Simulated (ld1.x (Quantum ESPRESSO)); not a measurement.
# Run report: Er, pseudopotential generation

Erbium (Er, Z = 68), core [Kr] 4d10, reference valence 4f12 5s2 5p6 5d0 6s2 6p0, valence charge 22. Level asked for: ultrasoft potential, PBEsol, fully relativistic, made with ld1.x (Quantum ESPRESSO) 7.5.

### The input
```
 &input
   title='Er', zed=68., rel=2, dft='PBESOL', iswitch=3,
   config='[Xe] 4f12 5d0 6s2 6p0', rel_dist='average',
   nld=7, rlderiv=3.55, eminld=-6.0, emaxld=5.0, deld=0.02
 /
 &inputp
   pseudotype=3, tm=.true., lloc=-1, rcloc=2.50,
   nlcc=.false.,
   file_pseudopw='Er.UPF', file_wfcaegen='ae.wfc', file_wfcncgen='nc.wfc', file_beta='beta', file_chi='chi', file_wfcusgen='us.wfc'
 /
8
5S  1  0   2.00   0.00  1.60  1.80  0.0
6S  2  0   2.00   0.00  1.60  1.80  0.0
5P  2  1   6.00   0.00  2.55  3.25  0.0
6P  3  1   0.00   0.00  2.55  3.25  0.0
5D  3  2   0.00   0.00  1.75  2.25  0.0
5D  3  2   0.00   0.60  1.75  2.25  0.0
4F  4  3  12.00   0.00  0.80  1.00  0.0
4F  4  3   0.00   0.20  0.80  1.00  0.0
 &test
   configts(1)='4f12 5s2 5p6 5d0 6s2 6p0'
 /
```

Command:
```bash
ld1.x < Er.in > Er.out
```

### The program's output
```
     Program LD1 v.7.5
 classical turning point too close to mesh           4           3           3
 classical turning point too close to mesh           4           3          -4
     --------------------------- All-electron run ----------------------------

     Er
     dirac relativistic calculation

     atomic number is 68.00
     dft =PBESOL   lsd =0 sic =0 latt =0  beta=0.20 tr2=1.0E-14
     Exchange-correlation= PBESOL
                           (   1   4  10   8   0   0   0)
     mesh =1267 r(mesh) = 100.03222 a.u. xmin = -7.00 dx = 0.01250
     1 Ry =  13.60569312 eV, c = 137.03599908

     n l j   nl                  e(Ry)          e(Ha)          e(eV)
     Spin orbit split results
     1 0 0.5 1S 1( 2.00)     -4210.4637     -2105.2319    -57286.2772
     2 0 0.5 2S 1( 2.00)      -706.9556      -353.4778     -9618.6209
     2 1 0.5 2P 1( 2.00)      -673.3752      -336.6876     -9161.7361
     2 1 1.5 2P 1( 4.00)      -606.0226      -303.0113     -8245.3579
     3 0 0.5 3S 1( 2.00)      -158.3800       -79.1900     -2154.8703
     3 1 0.5 3P 1( 2.00)      -143.6494       -71.8247     -1954.4494
     3 1 1.5 3P 1( 4.00)      -129.5053       -64.7527     -1762.0094
     4 0 0.5 4S 1( 2.00)       -31.2207       -15.6104      -424.7794
     4 1 0.5 4P 1( 2.00)       -25.3374       -12.6687      -344.7329
     4 1 1.5 4P 1( 4.00)       -22.1491       -11.0745      -301.3533
     3 2 1.5 3D 1( 4.00)      -104.3098       -52.1549     -1419.2070
     3 2 2.5 3D 1( 6.00)      -101.2178       -50.6089     -1377.1380
     5 0 0.5 5S 1( 2.00)        -3.8080        -1.9040       -51.8105
     5 1 0.5 5P 1( 2.00)        -2.2231        -1.1116       -30.2475
     5 1 1.5 5P 1( 4.00)        -1.8285        -0.9142       -24.8779
     4 2 1.5 4D 1( 4.00)       -12.4683        -6.2341      -169.6393
     4 2 2.5 4D 1( 6.00)       -11.8889        -5.9445      -161.7573
     4 3 2.5 4F 1( 5.14)        -0.2786        -0.1393        -3.7900
     4 3 3.5 4F 1( 6.86)        -0.1989        -0.0995        -2.7067
     5 2 1.5 5D 1( 0.00)        -0.0774        -0.0387        -1.0536
     5 2 2.5 5D 1( 0.00)        -0.0635        -0.0318        -0.8641
     6 0 0.5 6S 1( 2.00)        -0.2831        -0.1415        -3.8514
     6 1 0.5 6P 1( 0.00)        -0.0946        -0.0473        -1.2873
     6 1 1.5 6P 1( 0.00)        -0.0770        -0.0385        -1.0473
     Averaged results
     1 0     1S 1( 2.00)     -4210.4637     -2105.2319    -57286.2772
     2 0     2S 1( 2.00)      -706.9556      -353.4778     -9618.6209
     2 1     2P 1( 6.00)      -628.4735      -314.2367     -8550.8173
     3 0     3S 1( 2.00)      -158.3800       -79.1900     -2154.8703
     3 1     3P 1( 6.00)      -134.2200       -67.1100     -1826.1561
     4 0     4S 1( 2.00)       -31.2207       -15.6104      -424.7794
     4 1     4P 1( 6.00)       -23.2118       -11.6059      -315.8132
     3 2     3D 1(10.00)      -102.4546       -51.2273     -1393.9656
     5 0     5S 1( 2.00)        -3.8080        -1.9040       -51.8105
     5 1     5P 1( 6.00)        -1.9600        -0.9800       -26.6677
     4 2     4D 1(10.00)       -12.1207        -6.0603      -164.9101
     4 3     4F 1(12.00)        -0.2331        -0.1165        -3.1710
     5 2     5D 1( 0.00)        -0.0691        -0.0345        -0.9399
     6 0     6S 1( 2.00)        -0.2831        -0.1415        -3.8514
     6 1     6P 1( 0.00)        -0.0829        -0.0414        -1.1273

     final scf error:  7.8E-15 reached in  41 iterations

     Etot =  -26191.041649 Ry,  -13095.520824 Ha, -356347.275246 eV

     Ekin =   28912.025189 Ry,   14456.012595 Ha,  393368.142291 eV
     Encl =  -64820.198636 Ry,  -32410.099318 Ha, -881923.730811 eV
     Eh   =   10267.206466 Ry,    5133.603233 Ha,  139692.460410 eV
     Exc  =    -550.074669 Ry,    -275.037334 Ha,   -7484.147136 eV

     normalization and overlap integrals

     s(1S/1S) =  1.000000  <r> =   0.0204  <r2> =    0.0006  r(max) =   0.0128
     s(2S/2S) =  1.000000  <r> =   0.0859  <r2> =    0.0088  r(max) =   0.0738
     s(2P/2P) =  1.000000  <r> =   0.0715  <r2> =    0.0063  r(max) =   0.0553
     s(2P/2P) =  1.000000  <r> =   0.0788  <r2> =    0.0076  r(max) =   0.0611
     s(3S/3S) =  1.000000  <r> =   0.2250  <r2> =    0.0580  r(max) =   0.2081
     s(3P/3P) =  1.000000  <r> =   0.2147  <r2> =    0.0537  r(max) =   0.1955
     s(3P/3P) =  1.000000  <r> =   0.2284  <r2> =    0.0605  r(max) =   0.2081
     s(4S/4S) =  1.000000  <r> =   0.5081  <r2> =    0.2918  r(max) =   0.4750
     s(4P/4P) =  1.000000  <r> =   0.5172  <r2> =    0.3048  r(max) =   0.4750
     s(4P/4P) =  1.000000  <r> =   0.5488  <r2> =    0.3429  r(max) =   0.5056
     s(3D/3D) =  1.000000  <r> =   0.2013  <r2> =    0.0476  r(max) =   0.1641
     s(3D/3D) =  1.000000  <r> =   0.2055  <r2> =    0.0495  r(max) =   0.1683
     s(5S/5S) =  1.000000  <r> =   1.2538  <r2> =    1.7730  r(max) =   1.1113
     s(5P/5P) =  1.000000  <r> =   1.4188  <r2> =    2.2972  r(max) =   1.2129
     s(5P/5P) =  1.000000  <r> =   1.5334  <r2> =    2.6888  r(max) =   1.3073
     s(4D/4D) =  1.000000  <r> =   0.5774  <r2> =    0.3875  r(max) =   0.5056
     s(4D/4D) =  1.000000  <r> =   0.5887  <r2> =    0.4027  r(max) =   0.5184
     s(4F/4F) =  1.000000  <r> =   0.8202  <r2> =    0.9397  r(max) =   0.5056
     s(4F/4F) =  1.000000  <r> =   0.8445  <r2> =    1.0159  r(max) =   0.5120
     s(5D/5D) =  1.000000  <r> =   3.4839  <r2> =   15.9101  r(max) =   2.0503
     s(5D/5D) =  1.000000  <r> =   3.7185  <r2> =   18.1973  r(max) =   2.1554
     s(6S/6S) =  1.000000  <r> =   4.0005  <r2> =   18.2622  r(max) =   3.3804
     s(6P/6P) =  1.000000  <r> =   5.5203  <r2> =   35.3842  r(max) =   4.4504
     s(6P/6P) =  1.000000  <r> =   5.9635  <r2> =   41.3266  r(max) =   4.7970

     ------------------------ End of All-electron run ------------------------

     --------------------- Generating US pseudopotential ---------------------

      Generating local potential from pseudized AE potential:
      Matching radius rcloc =   2.5000

      Local pseudo, rcloc= 2.473 Estimated cut-off energy=     4.08 Ry

     Fully relativistic calculation: |psi|^2

     Wfc 5S LC norm =  0.99969824 SC norm =  0.00030176 missing  0.00000000

     Wfc 6S LC norm =  0.99997251 SC norm =  0.00002598 missing  0.00000151

     Wfc 5P LC norm =  0.99976549 SC norm =  0.00023450 missing  0.00000001

     Wfc 5P LC norm =  0.99979845 SC norm =  0.00020150 missing  0.00000005

     Wfc 6P LC norm =  0.99998640 SC norm =  0.00001339 missing  0.00000020

     Wfc 6P LC norm =  0.99998814 SC norm =  0.00000980 missing  0.00000206

     Wfc 5D LC norm =  0.99995437 SC norm =  0.00004554 missing  0.00000009

     Wfc 5D LC norm =  0.99995977 SC norm =  0.00003745 missing  0.00000278

     Wfc 4F LC norm =  0.99936202 SC norm =  0.00063798 missing  0.00000000

     Wfc 4F LC norm =  0.99938056 SC norm =  0.00061938 missing  0.00000006

      Wfc   5S  rcut= 1.617  Using Troullier-Martins method
      Wfc-us  5S rcutus= 1.787  Estimated cut-off energy=    16.66 Ry

      Wfc   6S  rcut= 1.617  Using Troullier-Martins method
      Wfc-us  6S rcutus= 1.787  Estimated cut-off energy=    31.90 Ry

      Wfc   5P  rcut= 2.536  Using Troullier-Martins method
      Wfc-us  5P rcutus= 3.256  Estimated cut-off energy=     8.53 Ry

      Wfc   5P  rcut= 2.536  Using Troullier-Martins method
      Wfc-us  5P rcutus= 3.256  Estimated cut-off energy=     8.39 Ry

      Wfc   6P  rcut= 2.536  Using Troullier-Martins method
      Wfc-us  6P rcutus= 3.256  Estimated cut-off energy=     6.59 Ry

      Wfc   6P  rcut= 2.536  Using Troullier-Martins method
      Wfc-us  6P rcutus= 3.256  Estimated cut-off energy=    15.77 Ry

      Wfc   5D  rcut= 1.743  Using Troullier-Martins method
      Wfc-us  5D rcutus= 2.238  Estimated cut-off energy=    22.25 Ry

      Wfc   5D  rcut= 1.743  Using Troullier-Martins method
      Wfc-us  5D rcutus= 2.238  Estimated cut-off energy=    22.18 Ry

      Wfc   5D  rcut= 1.743  Using Troullier-Martins method
      Wfc-us  5D rcutus= 2.238  Estimated cut-off energy=    24.13 Ry

      Wfc   5D  rcut= 1.743  Using Troullier-Martins method
      Wfc-us  5D rcutus= 2.238  Estimated cut-off energy=    23.89 Ry

      Wfc   4F  rcut= 0.803  Using Troullier-Martins method
      Wfc-us  4F rcutus= 1.006  Estimated cut-off energy=   155.76 Ry

      Wfc   4F  rcut= 0.803  Using Troullier-Martins method
      Wfc-us  4F rcutus= 1.006  Estimated cut-off energy=   155.59 Ry

      Wfc   4F  rcut= 0.803  Using Troullier-Martins method
      Wfc-us  4F rcutus= 1.006  Estimated cut-off energy=   159.10 Ry

      Wfc   4F  rcut= 0.803  Using Troullier-Martins method
      Wfc-us  4F rcutus= 1.006  Estimated cut-off energy=   158.23 Ry

     ------------------- End of pseudopotential generation -------------------

 classical turning point too close to mesh           4           3           3
 classical turning point too close to mesh           4           3          -4
     --------------------------- All-electron run ----------------------------

     Er
     dirac relativistic calculation

     atomic number is 68.00
     dft =PBESOL   lsd =0 sic =0 latt =0  beta=0.20 tr2=1.0E-14
     Exchange-correlation= PBESOL
                           (   1   4  10   8   0   0   0)
     mesh =1267 r(mesh) = 100.03222 a.u. xmin = -7.00 dx = 0.01250
     1 Ry =  13.60569312 eV, c = 137.03599908

     n l j   nl                  e(Ry)          e(Ha)          e(eV)
     Spin orbit split results
     1 0 0.5 1S 1( 2.00)     -4210.4637     -2105.2319    -57286.2772
     2 0 0.5 2S 1( 2.00)      -706.9556      -353.4778     -9618.6209
     2 1 0.5 2P 1( 2.00)      -673.3752      -336.6876     -9161.7361
     2 1 1.5 2P 1( 4.00)      -606.0226      -303.0113     -8245.3579
     3 0 0.5 3S 1( 2.00)      -158.3800       -79.1900     -2154.8703
     3 1 0.5 3P 1( 2.00)      -143.6494       -71.8247     -1954.4494
     3 1 1.5 3P 1( 4.00)      -129.5053       -64.7527     -1762.0094
     4 0 0.5 4S 1( 2.00)       -31.2207       -15.6104      -424.7794
     4 1 0.5 4P 1( 2.00)       -25.3374       -12.6687      -344.7329
     4 1 1.5 4P 1( 4.00)       -22.1491       -11.0745      -301.3533
     3 2 1.5 3D 1( 4.00)      -104.3098       -52.1549     -1419.2070
     3 2 2.5 3D 1( 6.00)      -101.2178       -50.6089     -1377.1380
     5 0 0.5 5S 1( 2.00)        -3.8080        -1.9040       -51.8105
     5 1 0.5 5P 1( 2.00)        -2.2231        -1.1116       -30.2475
     5 1 1.5 5P 1( 4.00)        -1.8285        -0.9142       -24.8779
     4 2 1.5 4D 1( 4.00)       -12.4683        -6.2341      -169.6393
     4 2 2.5 4D 1( 6.00)       -11.8889        -5.9445      -161.7573
     4 3 2.5 4F 1( 5.14)        -0.2786        -0.1393        -3.7900
     4 3 3.5 4F 1( 6.86)        -0.1989        -0.0995        -2.7067
     5 2 1.5 5D 1( 0.00)        -0.0774        -0.0387        -1.0536
     5 2 2.5 5D 1( 0.00)        -0.0635        -0.0318        -0.8641
     6 0 0.5 6S 1( 2.00)        -0.2831        -0.1415        -3.8514
     6 1 0.5 6P 1( 0.00)        -0.0946        -0.0473        -1.2873
     6 1 1.5 6P 1( 0.00)        -0.0770        -0.0385        -1.0473
     Averaged results
     1 0     1S 1( 2.00)     -4210.4637     -2105.2319    -57286.2772
     2 0     2S 1( 2.00)      -706.9556      -353.4778     -9618.6209
     2 1     2P 1( 6.00)      -628.4735      -314.2367     -8550.8173
     3 0     3S 1( 2.00)      -158.3800       -79.1900     -2154.8703
     3 1     3P 1( 6.00)      -134.2200       -67.1100     -1826.1561
     4 0     4S 1( 2.00)       -31.2207       -15.6104      -424.7794
     4 1     4P 1( 6.00)       -23.2118       -11.6059      -315.8132
     3 2     3D 1(10.00)      -102.4546       -51.2273     -1393.9656
     5 0     5S 1( 2.00)        -3.8080        -1.9040       -51.8105
     5 1     5P 1( 6.00)        -1.9600        -0.9800       -26.6677
     4 2     4D 1(10.00)       -12.1207        -6.0603      -164.9101
     4 3     4F 1(12.00)        -0.2331        -0.1165        -3.1710
     5 2     5D 1( 0.00)        -0.0691        -0.0345        -0.9399
     6 0     6S 1( 2.00)        -0.2831        -0.1415        -3.8514
     6 1     6P 1( 0.00)        -0.0829        -0.0414        -1.1273

     final scf error:  7.8E-15 reached in  41 iterations

     Etot =  -26191.041649 Ry,  -13095.520824 Ha, -356347.275246 eV

     Ekin =   28912.025189 Ry,   14456.012595 Ha,  393368.142291 eV
     Encl =  -64820.198636 Ry,  -32410.099318 Ha, -881923.730811 eV
     Eh   =   10267.206466 Ry,    5133.603233 Ha,  139692.460410 eV
     Exc  =    -550.074669 Ry,    -275.037334 Ha,   -7484.147136 eV

     normalization and overlap integrals

     s(1S/1S) =  1.000000  <r> =   0.0204  <r2> =    0.0006  r(max) =   0.0128
     s(2S/2S) =  1.000000  <r> =   0.0859  <r2> =    0.0088  r(max) =   0.0738
     s(2P/2P) =  1.000000  <r> =   0.0715  <r2> =    0.0063  r(max) =   0.0553
     s(2P/2P) =  1.000000  <r> =   0.0788  <r2> =    0.0076  r(max) =   0.0611
     s(3S/3S) =  1.000000  <r> =   0.2250  <r2> =    0.0580  r(max) =   0.2081
     s(3P/3P) =  1.000000  <r> =   0.2147  <r2> =    0.0537  r(max) =   0.1955
     s(3P/3P) =  1.000000  <r> =   0.2284  <r2> =    0.0605  r(max) =   0.2081
     s(4S/4S) =  1.000000  <r> =   0.5081  <r2> =    0.2918  r(max) =   0.4750
     s(4P/4P) =  1.000000  <r> =   0.5172  <r2> =    0.3048  r(max) =   0.4750
     s(4P/4P) =  1.000000  <r> =   0.5488  <r2> =    0.3429  r(max) =   0.5056
     s(3D/3D) =  1.000000  <r> =   0.2013  <r2> =    0.0476  r(max) =   0.1641
     s(3D/3D) =  1.000000  <r> =   0.2055  <r2> =    0.0495  r(max) =   0.1683
     s(5S/5S) =  1.000000  <r> =   1.2538  <r2> =    1.7730  r(max) =   1.1113
     s(5P/5P) =  1.000000  <r> =   1.4188  <r2> =    2.2972  r(max) =   1.2129
     s(5P/5P) =  1.000000  <r> =   1.5334  <r2> =    2.6888  r(max) =   1.3073
     s(4D/4D) =  1.000000  <r> =   0.5774  <r2> =    0.3875  r(max) =   0.5056
     s(4D/4D) =  1.000000  <r> =   0.5887  <r2> =    0.4027  r(max) =   0.5184
     s(4F/4F) =  1.000000  <r> =   0.8202  <r2> =    0.9397  r(max) =   0.5056
     s(4F/4F) =  1.000000  <r> =   0.8445  <r2> =    1.0159  r(max) =   0.5120
     s(5D/5D) =  1.000000  <r> =   3.4839  <r2> =   15.9101  r(max) =   2.0503
     s(5D/5D) =  1.000000  <r> =   3.7185  <r2> =   18.1973  r(max) =   2.1554
     s(6S/6S) =  1.000000  <r> =   4.0005  <r2> =   18.2622  r(max) =   3.3804
     s(6P/6P) =  1.000000  <r> =   5.5203  <r2> =   35.3842  r(max) =   4.4504
     s(6P/6P) =  1.000000  <r> =   5.9635  <r2> =   41.3266  r(max) =   4.7970

     ------------------------ End of All-electron run ------------------------

     Computing logarithmic derivative in   3.53164

       Warning: n=1, l=0 expected 0 nodes, found 1
       Setting wfc to zero for this iteration
       (This warning will only be printed once per wavefunction)

       Warning: n=2, l=1 expected 0 nodes, found 1
       Setting wfc to zero for this iteration
       (This warning will only be printed once per wavefunction)

       Zero norm: self consistency problem; state:  5 (l=  1, j=1.5)

 %%%%%%%%%%%%%%%%%%%%%%%%%%%%%%%%%%%%%%%%%%%%%%%%%%%%%%%%%%%%%%%%%%%%%%%%%%%%%%
     Error in routine chargeps (1):
     negative rho
 %%%%%%%%%%%%%%%%%%%%%%%%%%%%%%%%%%%%%%%%%%%%%%%%%%%%%%%%%%%%%%%%%%%%%%%%%%%%%%

     stopping ...
```

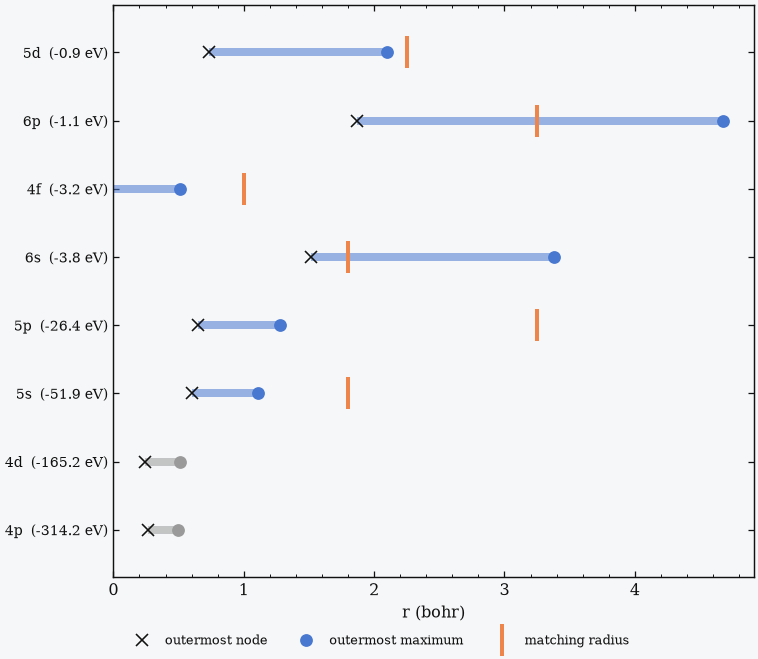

Fig. 1: Outer shells of the all-electron reference atom: each bar runs from the outermost node (or the nucleus) to the outermost maximum of u(r); the tick is the radius chosen for the pseudo-wave. Shells without a tick have no pseudo-wave of their own. Levels, nodes and maxima are from ld1.x, scalar-relativistic.

- Radii against the shells: 5s: 1.80 bohr, outside the maximum; 5p: 3.25 bohr, outside the maximum; 6s: 1.80 bohr, between node and maximum; 4f: 1.00 bohr, outside the maximum; 6p: 3.25 bohr, between node and maximum; 5d: 2.25 bohr, outside the maximum.

### What the run reported

- outcome: ended with an error
- hardware: 1 CPU thread, shared host
- wall time: 1.3 s

### Diagnosis

The generator stopped with the message “chargeps: negative rho”. In words: the spherical valence density built from the smooth waves and the augmentation charge turned negative at some radius.
